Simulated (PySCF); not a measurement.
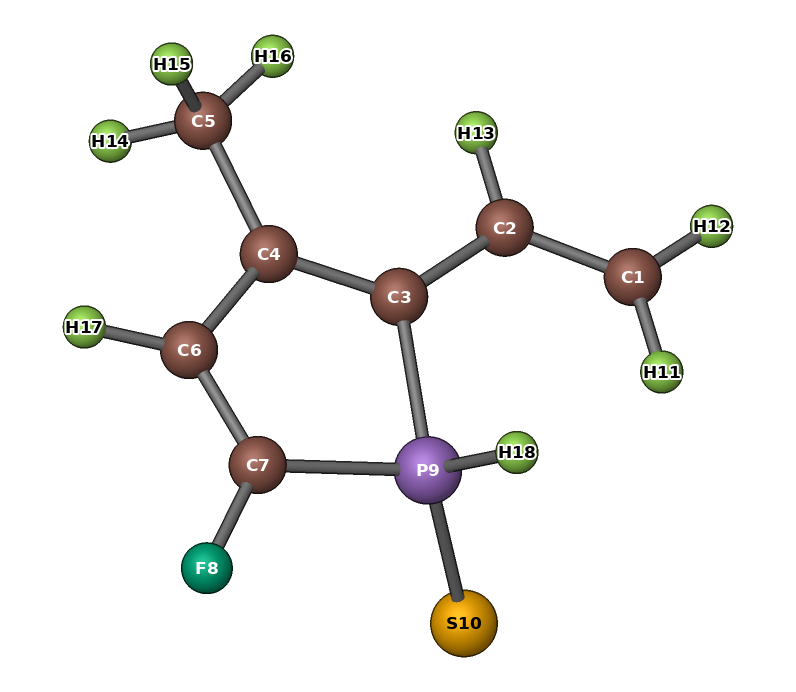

The questions are on isotropic NMR shieldings of the C atoms. The geometry was computed by an optimisation with GFN2-xTB. No frequency run is at hand to confirm it as a minimum. Method: GIAO PBE0/pcSseg-1 NMR shielding, non-relativistic, gas phase (PySCF 2.14.0).

List the isotropic NMR shieldings of the C atoms.

```csv
atom,σ (ppm)
C1,59.0
C2,53.6
C3,51.9
C4,39.1
C5,168.7
C6,60.9
C7,7.2
```

The geometry is semi-empirical. Around P such bond lengths and angles can be off by a tenth of an ångström or more and by several degrees, and values that hang on the shape move with them.

The PBE0/pcSseg-1 NMR shielding run behind this (18 atoms in its input) needed 2 min (wall time) on one thread (processor not recorded).
